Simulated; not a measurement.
**Geometry relaxation of C₅H₉NO (charge +1)**

- system: C₅H₉NO, charge +1, multiplicity 2
- method: HF/3-21G, UHF

The geometry was optimised with HF/3-21G. Figures and captions count atoms from 1; the log counts them from 0 in places.

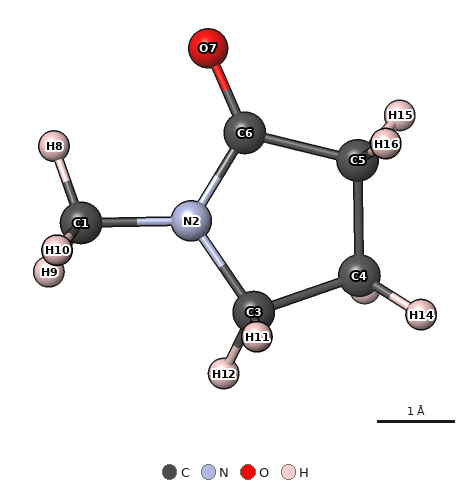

**Figure 1.** The structure as given in the input (ball-and-stick view, seen on its broad side; atoms are numbered from 1 in the order of the input).

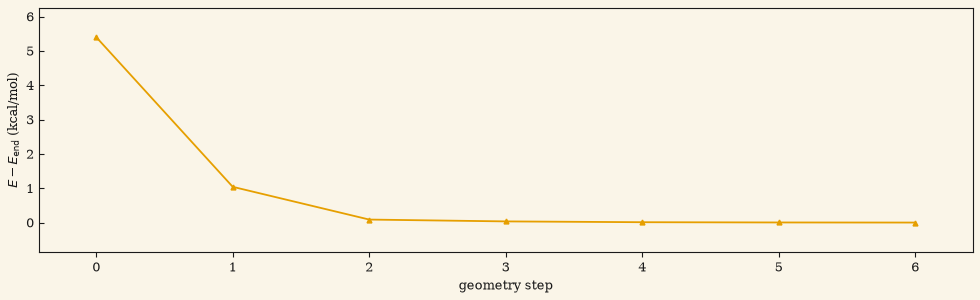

**Figure 2.** Progress of the relaxation, step by step (the first geometry is step 0 here and step 1 in the log).

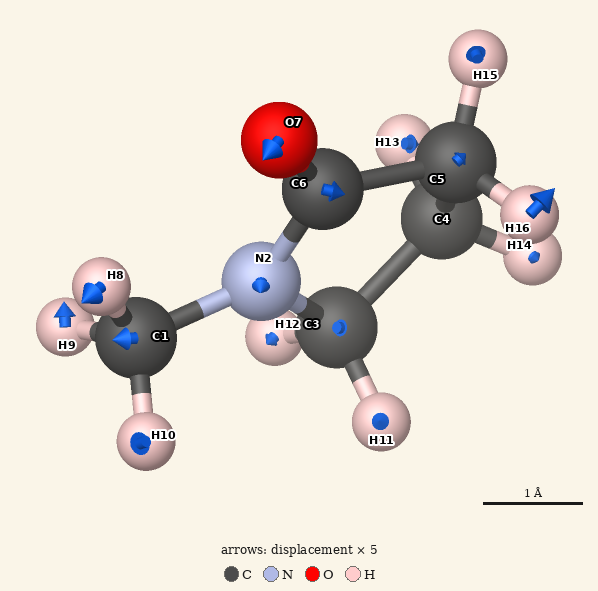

**Figure 3.** The starting structure with the displacements as blue arrows, magnified 5 times (ball-and-stick view, seen at a tilt). The two geometries are laid on each other by the best rigid fit. The energy falls by 5.40 kcal/mol in 6 geometry steps. The largest force component goes from 2.9 to 0.0094 eV/Å. H16 moves most after the best rigid fit: 0.077 Å. By element the largest moves are H 0.077 Å, O 0.063 Å, C 0.054 Å, N 0.034 Å. Among the contacts that change: C6–O7 1.215 → 1.270 Å, N2–C3 1.461 → 1.502 Å, C1–N2 1.452 → 1.485 Å, C5–C6 1.526 → 1.508 Å. Among the angles that change: N2–C6–O7 125.4° → 119.4°, N2–C3–H11 111.0° → 106.5°, C3–N2–C6 114.6° → 111.5°. (Atoms are counted from 1 in the order of the input.)

The input that produced these results follows, with the program's output.

Input file:
```yaml
crystal:
  periodic: [false, false, false]
  atoms:
    - {symbol: C, position_ang: [-0.448478, -1.727556, -1.196555]}
    - {symbol: N, position_ang: [-0.186260, -0.535285, -0.411259]}
    - {symbol: C, position_ang: [0.884443, -0.464488, 0.579565]}
    - {symbol: C, position_ang: [0.960878, 1.054958, 0.886068]}
    - {symbol: C, position_ang: [-0.465681, 1.551660, 0.580693]}
    - {symbol: C, position_ang: [-0.987461, 0.561598, -0.457323]}
    - {symbol: O, position_ang: [-1.955096, 0.697423, -1.179912]}
    - {symbol: H, position_ang: [-1.284889, -1.515804, -1.845526]}
    - {symbol: H, position_ang: [0.416780, -1.988610, -1.795845]}
    - {symbol: H, position_ang: [-0.696221, -2.568547, -0.556528]}
    - {symbol: H, position_ang: [0.632327, -1.037538, 1.466538]}
    - {symbol: H, position_ang: [1.809892, -0.846460, 0.170005]}
    - {symbol: H, position_ang: [1.661873, 1.520887, 0.206243]}
    - {symbol: H, position_ang: [1.271020, 1.252269, 1.901174]}
    - {symbol: H, position_ang: [-0.509721, 2.559195, 0.196761]}
    - {symbol: H, position_ang: [-1.103397, 1.486288, 1.455879]}
basis:
  gaussian:
    orbitals: 3-21G.json
total_charge: 1
relax: {}
magnetization:
  spin_polarized: true
  initial_magnetization: 1
hamiltonian:
  xc: hf
```

Run as:
```bash
dft run run.yaml --threads 1 --pin off --max-ram 3480MiB --events-out events.jsonl --progress --plain --runs-dir runs
```

Log:
```
The last accepted step is kept in runs//last_step.txt (removed where the run ends without a failure and the disk answers)
Functional definition: HF
  name "HF"
  exchange = exact_x
  correlation = 0
1122 factors; integrals over basis functions are off by at most 4.9e-4 eV
mean field evaluation 1: about -8750.8754 eV, gradient 3.2e1 eV
mean field evaluation 2: about -8751.2669 eV, gradient 3.2e1 eV
mean field evaluation 4: about -8756.8612 eV, gradient 5.1e0 eV
mean field evaluation 8: about -8757.5877 eV, gradient 1.1e0 eV
mean field evaluation 16: about -8757.6599 eV, gradient 7.4e-5 eV
mean field evaluation 32: about -8757.0316 eV, gradient 1.9e0 eV
mean field evaluation 64: about -8757.3130 eV, gradient 8.0e-2 eV
mean field -8757.65991430 eV, -321.8380656954 hartree, gradient 2.8e-5 eV, S^2 0.986479; 2 other end points of the search recorded, 0 dependent functions left out
the calculation of the forces begins
reference -8757.65991430 eV, -321.8380656954 hartree; 27, 26 occupied and 54, 55 virtual orbitals, 1122 factors
relax step   1: F+E_penalty+E_count = -8757.65991430 eV  Δ(F+E_penalty+E_count) = +0.000e0 eV  max|allowed force component| = 2.884e0 eV/Å  Δτ_max = 0.0000 Å  (194 SCF iters, accepted)
these checks for a lower state are left out or cut short: starts, cluster_reference, orbital_swaps, neighbouring_geometries, increment
1122 factors; integrals over basis functions are off by at most 4.9e-4 eV
mean field evaluation 96: about -8757.8489 eV, gradient 5.9e-3 eV
mean field -8757.84890221 eV, -321.8450108730 hartree, gradient 1.8e-5 eV, S^2 1.021359; 1 other end points of the search recorded, 0 dependent functions left out
the calculation of the forces begins
reference -8757.84890221 eV, -321.8450108730 hartree; 27, 26 occupied and 54, 55 virtual orbitals, 1122 factors
relax step   2: F+E_penalty+E_count = -8757.84890221 eV  Δ(F+E_penalty+E_count) = -1.890e-1 eV  max|allowed force component| = 1.228e0 eV/Å  Δτ_max = 0.0556 Å  (137 SCF iters, accepted)
these checks for a lower state are left out or cut short: starts, cluster_reference, orbital_swaps, neighbouring_geometries, increment
1122 factors; integrals over basis functions are off by at most 5.0e-4 eV
mean field -8757.89024300 eV, -321.8465301192 hartree, gradient 1.4e-5 eV, S^2 1.044560; 1 other end points of the search recorded, 0 dependent functions left out
the calculation of the forces begins
reference -8757.89024300 eV, -321.8465301192 hartree; 27, 26 occupied and 54, 55 virtual orbitals, 1122 factors
relax step   3: F+E_penalty+E_count = -8757.89024300 eV  Δ(F+E_penalty+E_count) = -4.134e-2 eV  max|allowed force component| = 2.722e-1 eV/Å  Δτ_max = 0.0354 Å  (135 SCF iters, accepted)
these checks for a lower state are left out or cut short: starts, cluster_reference, orbital_swaps, neighbouring_geometries, increment
1122 factors; integrals over basis functions are off by at most 5.0e-4 eV
mean field evaluation 128: about -8757.8926 eV, gradient 4.9e-3 eV
mean field -8757.89256468 eV, -321.8466154393 hartree, gradient 1.3e-5 eV, S^2 1.044964; 1 other end points of the search recorded, 0 dependent functions left out
the calculation of the forces begins
reference -8757.89256468 eV, -321.8466154393 hartree; 27, 26 occupied and 54, 55 virtual orbitals, 1122 factors
relax step   4: F+E_penalty+E_count = -8757.89256468 eV  Δ(F+E_penalty+E_count) = -2.322e-3 eV  max|allowed force component| = 1.612e-1 eV/Å  Δτ_max = 0.0126 Å  (119 SCF iters, accepted)
these checks for a lower state are left out or cut short: starts, cluster_reference, orbital_swaps, neighbouring_geometries, increment
1122 factors; integrals over basis functions are off by at most 5.0e-4 eV
mean field -8757.89358299 eV, -321.8466528615 hartree, gradient 1.3e-5 eV, S^2 1.043717; 1 other end points of the search recorded, 0 dependent functions left out
the calculation of the forces begins
reference -8757.89358299 eV, -321.8466528615 hartree; 27, 26 occupied and 54, 55 virtual orbitals, 1122 factors
relax step   5: F+E_penalty+E_count = -8757.89358299 eV  Δ(F+E_penalty+E_count) = -1.018e-3 eV  max|allowed force component| = 7.421e-2 eV/Å  Δτ_max = 0.0079 Å  (123 SCF iters, accepted)
these checks for a lower state are left out or cut short: starts, cluster_reference, orbital_swaps, neighbouring_geometries, increment
1122 factors; integrals over basis functions are off by at most 5.0e-4 eV
mean field evaluation 160: about -8757.8939 eV, gradient 4.9e-3 eV
mean field -8757.89390482 eV, -321.8466646886 hartree, gradient 1.3e-5 eV, S^2 1.044483; 1 other end points of the search recorded, 0 dependent functions left out
the calculation of the forces begins
reference -8757.89390482 eV, -321.8466646886 hartree; 27, 26 occupied and 54, 55 virtual orbitals, 1122 factors
relax step   6: F+E_penalty+E_count = -8757.89390482 eV  Δ(F+E_penalty+E_count) = -3.218e-4 eV  max|allowed force component| = 1.989e-2 eV/Å  Δτ_max = 0.0142 Å  (125 SCF iters, accepted)
these checks for a lower state are left out or cut short: starts, cluster_reference, orbital_swaps, neighbouring_geometries, increment
1122 factors; integrals over basis functions are off by at most 5.0e-4 eV
mean field -8757.89402305 eV, -321.8466690335 hartree, gradient 2.0e-5 eV, S^2 1.044226; 1 other end points of the search recorded, 0 dependent functions left out
the calculation of the forces begins
reference -8757.89402305 eV, -321.8466690335 hartree; 27, 26 occupied and 54, 55 virtual orbitals, 1122 factors
relax step   7: F+E_penalty+E_count = -8757.89402305 eV  Δ(F+E_penalty+E_count) = -1.182e-4 eV  max|allowed force component| = 9.367e-3 eV/Å  Δτ_max = 0.0097 Å  (120 SCF iters, accepted)
1122 factors; integrals over basis functions are off by at most 5.0e-4 eV
mean field evaluation 192: about -8757.3233 eV, gradient 3.3e0 eV
mean field evaluation 224: about -8757.4839 eV, gradient 2.0e-1 eV
mean field evaluation 256: about -8757.4804 eV, gradient 2.1e-1 eV
mean field -8757.89402305 eV, -321.8466690335 hartree, gradient 2.0e-5 eV, S^2 1.044226; 4 other end points of the search recorded, 0 dependent functions left out
the calculation of the forces begins
reference -8757.89402305 eV, -321.8466690335 hartree; 27, 26 occupied and 54, 55 virtual orbitals, 1122 factors
Total energy: -8757.89402305 eV, -321.8466690335 hartree
Atom 0 at    -0.465219    -1.758551    -1.236969 Å, force    -0.000275     0.000105     0.000851 eV/Å
Atom 1 at    -0.210352    -0.557764    -0.401446 Å, force    -0.004505    -0.002489     0.003835 eV/Å
Atom 2 at     0.905797    -0.455283     0.598737 Å, force     0.009367    -0.000981     0.001940 eV/Å
Atom 3 at     0.968539     1.065375     0.894755 Å, force    -0.002570    -0.000941    -0.000148 eV/Å
Atom 4 at    -0.461692     1.578757     0.588845 Å, force     0.002010     0.001382     0.001001 eV/Å
Atom 5 at    -0.983008     0.577566    -0.411776 Å, force    -0.003208    -0.002680    -0.003248 eV/Å
Atom 6 at    -1.985400     0.642689    -1.188429 Å, force     0.001657     0.000353    -0.000875 eV/Å
Atom 7 at    -1.318899    -1.568325    -1.864648 Å, force    -0.002547     0.001140     0.000624 eV/Å
Atom 8 at     0.421124    -1.945648    -1.826574 Å, force     0.002018     0.000363    -0.002739 eV/Å
Atom 9 at    -0.647468    -2.592834    -0.573068 Å, force     0.003027     0.006472     0.001710 eV/Å
Atom 10 at     0.601846    -1.039141     1.458830 Å, force    -0.002431    -0.000415    -0.004605 eV/Å
Atom 11 at     1.801234    -0.870041     0.164060 Å, force    -0.002359    -0.000270     0.002167 eV/Å
Atom 12 at     1.681898     1.536293     0.234334 Å, force     0.002008    -0.000392    -0.001856 eV/Å
Atom 13 at     1.260050     1.249835     1.915934 Å, force    -0.000583    -0.000460     0.001950 eV/Å
Atom 14 at    -0.476119     2.576265     0.176424 Å, force    -0.002312    -0.001759    -0.002525 eV/Å
Atom 15 at    -1.092321     1.560796     1.470967 Å, force     0.000704     0.000571     0.001919 eV/Å
Dipole moment:     0.503825    -0.484426     0.215683 e Å
```

Trajectory as extended XYZ (Å, eV, eV/Å), 7 frames, from step=1 to step=7:
```
16
Properties=species:S:1:pos:R:3:forces:R:3 step=1 energy=-8757.65991
C    -0.4485   -1.7276   -1.1966   -0.4741  -0.8424  -1.0175
N    -0.1863   -0.5353   -0.4113   -0.1680  -1.7636  -0.4918
C     0.8844   -0.4645    0.5796    1.1933   0.6955   0.8044
C     0.9609    1.0550    0.8861    0.0428   0.1875  -0.1209
C    -0.4657    1.5517    0.5807   -0.2773   0.0587   0.0076
C    -0.9875    0.5616   -0.4573    2.1379   2.1632   2.8845
O    -1.9551    0.6974   -1.1799   -2.0576  -0.5142  -2.0141
H    -1.2849   -1.5158   -1.8455    0.0185  -0.1105  -0.0371
H     0.4168   -1.9886   -1.7958    0.0644   0.1695   0.1829
H    -0.6962   -2.5685   -0.5565    0.1130   0.2275   0.1796
H     0.6323   -1.0375    1.4665   -0.3643  -0.1080  -0.2632
H     1.8099   -0.8465    0.1700   -0.2190  -0.1506  -0.1627
H     1.6619    1.5209    0.2062    0.0165  -0.0083   0.0692
H     1.2710    1.2523    1.9012   -0.0611  -0.0668  -0.0650
H    -0.5097    2.5592    0.1968    0.0365   0.0043   0.0202
H    -1.1034    1.4863    1.4559   -0.0015   0.0580   0.0238
16
Properties=species:S:1:pos:R:3:forces:R:3 step=2 energy=-8757.84890
C    -0.4584   -1.7490   -1.2153   -0.0751  -0.5459  -0.3671
N    -0.1978   -0.5568   -0.4019   -0.4884  -0.0664  -0.4950
C     0.8972   -0.4542    0.5787    0.5361   0.0255   0.4466
C     0.9633    1.0686    0.8869    0.1259  -0.0386  -0.0015
C    -0.4659    1.5743    0.5961   -0.0957  -0.2327  -0.1547
C    -0.9789    0.5777   -0.4344    0.7113   0.9298   1.2280
O    -1.9597    0.6855   -1.1905   -0.7199  -0.3408  -0.8155
H    -1.2925   -1.5626   -1.8745    0.0461   0.0616   0.0794
H     0.4326   -1.9836   -1.7854   -0.0284   0.0687   0.0646
H    -0.6810   -2.5762   -0.5505    0.0198   0.0721   0.0101
H     0.6070   -1.0473    1.4402   -0.0117   0.0613  -0.0163
H     1.7966   -0.8694    0.1453   -0.0465   0.0627   0.0346
H     1.6697    1.5406    0.2181   -0.0142  -0.0077   0.0200
H     1.2688    1.2515    1.9042   -0.0029  -0.0381   0.0006
H    -0.5014    2.5804    0.2077    0.0202  -0.0141  -0.0267
H    -1.0996    1.5205    1.4754    0.0233   0.0027  -0.0074
16
Properties=species:S:1:pos:R:3:forces:R:3 step=3 energy=-8757.89024
C    -0.4652   -1.7595   -1.2337    0.0290  -0.1252  -0.0350
N    -0.2090   -0.5607   -0.4029   -0.2004   0.2241  -0.0448
C     0.9053   -0.4512    0.5909    0.1097  -0.0791   0.1254
C     0.9686    1.0703    0.8918    0.0208  -0.1154  -0.0946
C    -0.4630    1.5774    0.5954   -0.1462  -0.0517  -0.0201
C    -0.9921    0.5809   -0.4135    0.2722   0.0263   0.0485
O    -1.9784    0.6572   -1.2009   -0.0060  -0.0724   0.0269
H    -1.3050   -1.5656   -1.8804    0.0228   0.0147   0.0263
H     0.4308   -1.9688   -1.8031   -0.0419   0.0190   0.0092
H    -0.6717   -2.5861   -0.5652   -0.0035   0.0212  -0.0280
H     0.6067   -1.0373    1.4533   -0.0027   0.0349  -0.0292
H     1.8033   -0.8666    0.1597   -0.0341   0.0239  -0.0109
H     1.6787    1.5407    0.2271   -0.0145   0.0152   0.0051
H     1.2704    1.2477    1.9109   -0.0279   0.0247   0.0159
H    -0.4888    2.5775    0.1907    0.0040   0.0095   0.0055
H    -1.0904    1.5439    1.4800    0.0185   0.0302  -0.0001
16
Properties=species:S:1:pos:R:3:forces:R:3 step=4 energy=-8757.89257
C    -0.4663   -1.7605   -1.2354    0.0027   0.0046   0.0076
N    -0.2074   -0.5586   -0.4026   -0.0238   0.0937  -0.0242
C     0.9095   -0.4542    0.5955   -0.0490   0.0192   0.0107
C     0.9680    1.0678    0.8883    0.0554   0.0064   0.0703
C    -0.4647    1.5781    0.5957    0.0010  -0.0420  -0.0834
C    -0.9807    0.5849   -0.4171   -0.0123  -0.1612   0.0545
O    -1.9770    0.6465   -1.1969    0.0006   0.0353  -0.0099
H    -1.3064   -1.5604   -1.8783    0.0011  -0.0060   0.0009
H     0.4274   -1.9673   -1.8074   -0.0093   0.0088  -0.0005
H    -0.6738   -2.5870   -0.5685    0.0009   0.0122  -0.0050
H     0.6057   -1.0365    1.4574    0.0060   0.0128  -0.0115
H     1.8050   -0.8706    0.1622   -0.0040   0.0158  -0.0019
H     1.6761    1.5418    0.2244   -0.0006  -0.0085  -0.0048
H     1.2643    1.2517    1.9081    0.0194   0.0112   0.0031
H    -0.4891    2.5794    0.1935    0.0182   0.0080   0.0111
H    -1.0907    1.5449    1.4809   -0.0064  -0.0103  -0.0170
16
Properties=species:S:1:pos:R:3:forces:R:3 step=5 energy=-8757.89358
C    -0.4657   -1.7593   -1.2369    0.0058   0.0057   0.0121
N    -0.2082   -0.5581   -0.4026   -0.0222   0.0383   0.0054
C     0.9074   -0.4537    0.5976    0.0015  -0.0052  -0.0026
C     0.9694    1.0675    0.8907    0.0003  -0.0067   0.0107
C    -0.4635    1.5765    0.5934   -0.0154   0.0092  -0.0152
C    -0.9838    0.5804   -0.4131    0.0625  -0.0742   0.0097
O    -1.9794    0.6438   -1.1940   -0.0405   0.0273  -0.0126
H    -1.3085   -1.5613   -1.8767   -0.0014  -0.0002  -0.0002
H     0.4265   -1.9613   -1.8125   -0.0005   0.0039  -0.0028
H    -0.6683   -2.5874   -0.5709    0.0027   0.0026  -0.0016
H     0.6026   -1.0360    1.4587    0.0018   0.0028  -0.0022
H     1.8028   -0.8697    0.1640    0.0023   0.0006   0.0039
H     1.6778    1.5391    0.2254    0.0009  -0.0029  -0.0018
H     1.2659    1.2545    1.9101    0.0038  -0.0037  -0.0016
H    -0.4849    2.5770    0.1888    0.0005   0.0006  -0.0004
H    -1.0902    1.5479    1.4781   -0.0023   0.0020  -0.0009
16
Properties=species:S:1:pos:R:3:forces:R:3 step=6 energy=-8757.89391
C    -0.4645   -1.7573   -1.2375   -0.0098  -0.0092   0.0075
N    -0.2114   -0.5581   -0.4002    0.0012   0.0103  -0.0073
C     0.9064   -0.4555    0.5989   -0.0109  -0.0033  -0.0050
C     0.9687    1.0651    0.8935    0.0037   0.0091   0.0039
C    -0.4620    1.5780    0.5894   -0.0074   0.0023   0.0063
C    -0.9840    0.5763   -0.4100   -0.0176   0.0119  -0.0082
O    -1.9875    0.6425   -1.1865    0.0199  -0.0101   0.0093
H    -1.3132   -1.5652   -1.8717    0.0077   0.0054   0.0034
H     0.4262   -1.9486   -1.8189   -0.0030  -0.0043  -0.0072
H    -0.6560   -2.5889   -0.5732    0.0046  -0.0128  -0.0024
H     0.6040   -1.0396    1.4593   -0.0036   0.0017  -0.0046
H     1.8009   -0.8700    0.1624    0.0032  -0.0010   0.0012
H     1.6809    1.5353    0.2311    0.0004   0.0021   0.0058
H     1.2613    1.2505    1.9143    0.0040   0.0016  -0.0022
H    -0.4784    2.5754    0.1765    0.0039  -0.0043   0.0005
H    -1.0915    1.5600    1.4725    0.0039   0.0007  -0.0011
16
Properties=species:S:1:pos:R:3:forces:R:3 step=7 energy=-8757.89402
C    -0.4652   -1.7586   -1.2370   -0.0003   0.0001   0.0009
N    -0.2104   -0.5578   -0.4014   -0.0045  -0.0025   0.0038
C     0.9058   -0.4553    0.5987    0.0094  -0.0010   0.0019
C     0.9685    1.0654    0.8948   -0.0026  -0.0009  -0.0001
C    -0.4617    1.5788    0.5888    0.0020   0.0014   0.0010
C    -0.9830    0.5776   -0.4118   -0.0032  -0.0027  -0.0032
O    -1.9854    0.6427   -1.1884    0.0017   0.0004  -0.0009
H    -1.3189   -1.5683   -1.8646   -0.0025   0.0011   0.0006
H     0.4211   -1.9456   -1.8266    0.0020   0.0004  -0.0027
H    -0.6475   -2.5928   -0.5731    0.0030   0.0065   0.0017
H     0.6018   -1.0391    1.4588   -0.0024  -0.0004  -0.0046
H     1.8012   -0.8700    0.1641   -0.0024  -0.0003   0.0022
H     1.6819    1.5363    0.2343    0.0020  -0.0004  -0.0019
H     1.2600    1.2498    1.9159   -0.0006  -0.0005   0.0019
H    -0.4761    2.5763    0.1764   -0.0023  -0.0018  -0.0025
H    -1.0923    1.5608    1.4710    0.0007   0.0006   0.0019
```

Summary:

| quantity | value |
| --- | --- |
| outcome | converged |
| total energy | −321.846669 hartree |
| basis functions | 81 |
| largest force | 0.010 eV/Å |
| ⟨S²⟩ | 1.044 |
| SCF solution under orbital rotations | stable |
| hardware | 1 thread of AMD EPYC (Zen 5), 64 GiB of memory available, shared host |
| wall time | 15 s |
| peak memory | 0.26 GiB |

⟨S²⟩ is 1.04 against 0.75 for a pure state: the solution is spin-contaminated.
